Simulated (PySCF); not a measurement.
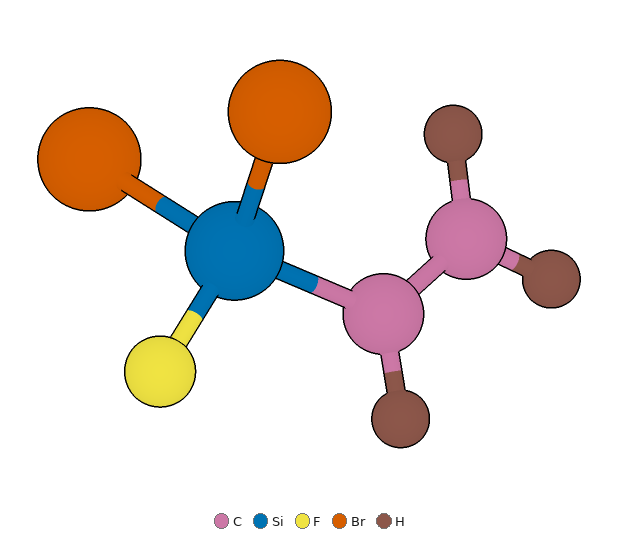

The picture comes from a calculation with PySCF.

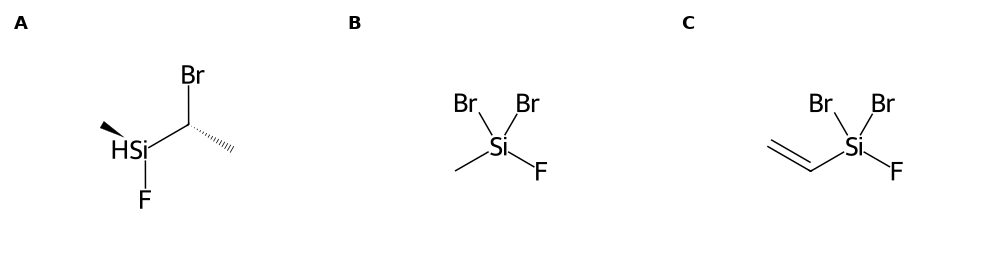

**The first picture shows one of the molecules drawn in the second. Which?**

C, `C=C[Si](F)(Br)Br`.

Timing: 3 timed runs behind this (inputs of 8 to 14 atoms) took 63 to 88 s of wall time each, on one thread of Arm Neoverse N1. The hosts were shared, so the times are rough.
